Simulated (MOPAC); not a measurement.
**PM6-DH2 run of C4H9B (SMILES CC1CBC1)**

Aim: the energy difference between two shapes of C4H9B at PM6-DH2, from 2 runs. 

The calculation is run with MOPAC 23.2.5.

5 further runs of the same task are left out: 1 that didn't finish, 4 set aside as unsound or not needed.

### Step 1. Starting point

The species is C4H9B (14 atoms), meant as a singlet with charge 0. SMILES: `CC1CBC1`. The shape comes from a force field and isn't a relaxed structure.

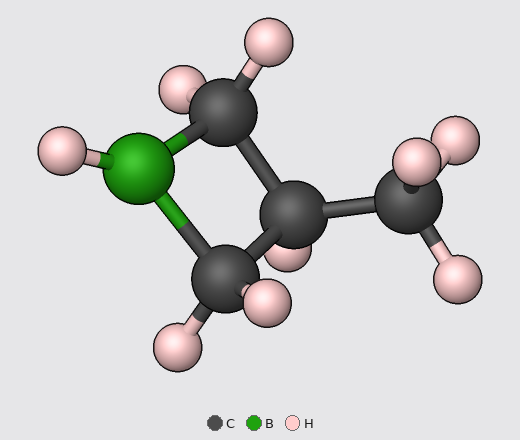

The structure, seen from a chosen angle (carbon dark grey, boron green, hydrogen pink).

### Step 2. The response to a field at PM6-DH2

File run.mop:

```
static 1scf singlet pm6-dh2 aux(precision=9) threads=1
C4H9B, PM6-DH2

C     0.000000  0    0.000000  0    0.000000  0   0   0   0
C     1.471048  1    0.000000  0    0.000000  0   1   0   0
C     1.504733  1  111.888370  1    0.000000  0   2   1   0
B     1.716428  1   91.918610  1  117.110390  1   3   2   1
C     1.514988  1  112.886740  1  101.327510  1   2   1   3
H     1.133751  1  112.484560  1   71.478460  1   1   2   3
H     1.152838  1  104.529790  1 -119.855260  1   1   6   2
H     1.129776  1  108.829070  1 -111.730140  1   1   6   7
H     1.151041  1  113.625140  1  176.080970  1   2   1   8
H     1.130806  1  111.452740  1   -1.674010  1   3   2   9
H     1.071676  1  114.638250  1 -134.215180  1   3  10   2
H     1.130703  1  142.173210  1 -178.524050  1   4   5   2
H     1.098687  1  109.834630  1   -2.402870  1   5   2   9
H     1.098817  1  111.025570  1  126.404220  1   5  13   2
```

The run is started by

```console
mopac run.mop
```

run.out:

```text
MOPAC v23.2.5
PM6-DH2 CALCULATION RESULTS
[...]
           Empirical Formula: C4 H9 B  =    14 atoms
      MOLECULAR POINT GROUP   :   Cs
[...]
     SCF FIELD WAS ACHIEVED
[...]
          FINAL HEAT OF FORMATION =         19.38551 KCAL/MOL =      81.10896 KJ/MOL
          COSMO AREA              =        122.62 SQUARE ANGSTROMS
          COSMO VOLUME            =        113.08 CUBIC ANGSTROMS
          IONIZATION POTENTIAL    =          9.213853 EV
          HOMO LUMO ENERGIES (EV) =         -9.214  0.344
          NO. OF FILLED LEVELS    =         14
          MOLECULAR WEIGHT        =         67.9251         POINT GROUP:  Cs
[...]
              NET ATOMIC CHARGES AND DIPOLE CONTRIBUTIONS
  ATOM NO.   TYPE          CHARGE      No. of ELECS.   s-Pop       p-Pop
    1          C          -0.490772        4.4908     1.09437     3.39640
    2          C           0.017012        3.9830     1.06280     2.92019
    3          C          -0.476227        4.4762     1.12134     3.35488
    4          B           0.204049        2.7960     1.14515     1.65080
    5          C          -0.468182        4.4682     1.11294     3.35524
    6          H           0.149297        0.8507     0.85070
    7          H           0.144027        0.8560     0.85597
    8          H           0.152019        0.8480     0.84798
    9          H           0.108701        0.8913     0.89130
   10          H           0.142452        0.8575     0.85755
   11          H           0.147718        0.8523     0.85228
   12          H           0.067162        0.9328     0.93284
[...]
 DIPOLE           X         Y         Z       TOTAL
 POINT-CHG.     0.555     0.175     0.718     0.924
 HYBRID        -0.441    -0.324    -0.306     0.627
 SUM            0.114    -0.149     0.412     0.453
[...]
          CARTESIAN COORDINATES
    NO.       ATOM         X         Y         Z
     1         C       -1.7173   -0.0301    0.3436
     2         C       -0.5076    0.0032   -0.4927
     3         C        0.4294    1.1060   -0.0800
     4         B        1.6583   -0.0166    0.3392
     5         C        0.5072   -1.0521   -0.1032
     6         H       -2.4132    0.8401    0.1344
     7         H       -2.3459   -0.9668    0.1054
     8         H       -1.5242   -0.0835    1.4555
     9         H       -0.7271   -0.0147   -1.6224
    10         H        0.7773    1.7083   -0.9716
    11         H        0.1213    1.6923    0.7625
[...]
 * JOB ENDED NORMALLY *
[...]
```

It took 0.16 s on 1 thread of Arm Neoverse N1, shared host.

### Step 3. The distorted shape, same level

File input.mop:

```
SINGLET 1SCF CHARGE=0 STATIC PM6-DH2 AUX(PRECISION=6) T=10M THREADS=1
C4H9B, PM6-DH2

C     0.000000  0    0.000000  0    0.000000  0   0   0   0
C     1.447151  1    0.000000  0    0.000000  0   1   0   0
C     1.611274  1  100.257740  1    0.000000  0   2   1   0
B     1.786947  1   93.498680  1  108.499580  1   3   2   1
C     1.604057  1   84.410060  1   -5.181300  1   4   3   2
H     1.427829  1   96.325350  1   84.508570  1   1   2   3
H     1.524229  1   94.010850  1 -106.301900  1   1   6   2
H     0.865109  1  113.488870  1  154.819500  1   1   6   2
H     1.066903  1  121.987870  1  168.283920  1   2   1   8
H     1.092668  1  101.276890  1  -13.860810  1   3   2   9
H     1.021736  1  136.441320  1 -154.322570  1   3  10   2
H     0.922739  1  133.227200  1 -170.289940  1   4   5   2
H     1.258830  1  127.021460  1  -69.670710  1   5   4  12
H     1.191438  1   90.802610  1  101.756330  1   5  13   2
```

The run is started by

```console
mopac input.mop
```

input.out:

```text
MOPAC v23.2.5
PM6-DH2 CALCULATION RESULTS
[...]
           Empirical Formula: C4 H9 B  =    14 atoms
      MOLECULAR POINT GROUP   :   C1
[...]
     SCF FIELD WAS ACHIEVED
[...]
          FINAL HEAT OF FORMATION =        177.45665 KCAL/MOL =     742.47864 KJ/MOL
          COSMO AREA              =        128.32 SQUARE ANGSTROMS
          COSMO VOLUME            =        119.33 CUBIC ANGSTROMS
          IONIZATION POTENTIAL    =          8.518557 EV
          HOMO LUMO ENERGIES (EV) =         -8.519  0.412
          NO. OF FILLED LEVELS    =         14
          MOLECULAR WEIGHT        =         67.9251         POINT GROUP:  C1
[...]
              NET ATOMIC CHARGES AND DIPOLE CONTRIBUTIONS
  ATOM NO.   TYPE          CHARGE      No. of ELECS.   s-Pop       p-Pop
    1          C          -0.410197        4.4102     1.11059     3.29961
    2          C          -0.061614        4.0616     1.10318     2.95843
    3          C          -0.445891        4.4459     1.12362     3.32227
    4          B           0.273285        2.7267     1.10325     1.62347
    5          C          -0.478465        4.4785     1.19477     3.28370
    6          H           0.142529        0.8575     0.85747
    7          H           0.101140        0.8989     0.89886
    8          H           0.128345        0.8717     0.87165
    9          H           0.116159        0.8838     0.88384
   10          H           0.147204        0.8528     0.85280
   11          H           0.156895        0.8431     0.84310
   12          H           0.031140        0.9689     0.96886
[...]
 DIPOLE           X         Y         Z       TOTAL
 POINT-CHG.     0.571    -0.187     0.153     0.621
 HYBRID        -0.418    -0.770    -0.132     0.886
 SUM            0.154    -0.958     0.021     0.970
[...]
          CARTESIAN COORDINATES
    NO.       ATOM         X         Y         Z
     1         C       -1.5906   -0.0465    0.4713
     2         C       -0.6147   -0.0224   -0.5970
     3         C        0.3386    1.1727   -0.0880
     4         B        1.6806    0.0702    0.3323
     5         C        0.6405   -1.0890   -0.0517
     6         H       -2.4252    0.9857   -0.0546
     7         H       -2.5648   -1.1633    0.1150
     8         H       -1.6504   -0.1344    1.3299
     9         H       -0.8998   -0.0691   -1.6241
    10         H        0.7023    1.5747   -1.0366
    11         H        0.1963    1.5261    0.8601
[...]
 * JOB ENDED NORMALLY *
[...]
```

Wall time 0.18 s (1 thread of Arm Neoverse N1, shared host).

### Step 4. Results

At PM6-DH2:

| quantity | value |
| --- | --- |
| first shape: dipole moment | 0.45 D |
| first shape: HOMO energy | -9.21 eV |
| first shape: LUMO energy | 0.34 eV |
| first shape: HOMO–LUMO gap | 9.56 eV |
| first shape: heat of formation | 19.4 kcal/mol |
| distorted shape: dipole moment | 0.97 D |
| distorted shape: HOMO energy | -8.52 eV |
| distorted shape: LUMO energy | 0.41 eV |
| distorted shape: HOMO–LUMO gap | 8.93 eV |
| distorted shape: heat of formation | 177.5 kcal/mol |
| energy change with the atoms displaced | 6.855 eV |

With the atoms displaced the energy rises by 6.85 eV (158 kcal/mol). The first shape isn't relaxed at this level, so the change isn't measured from a minimum.
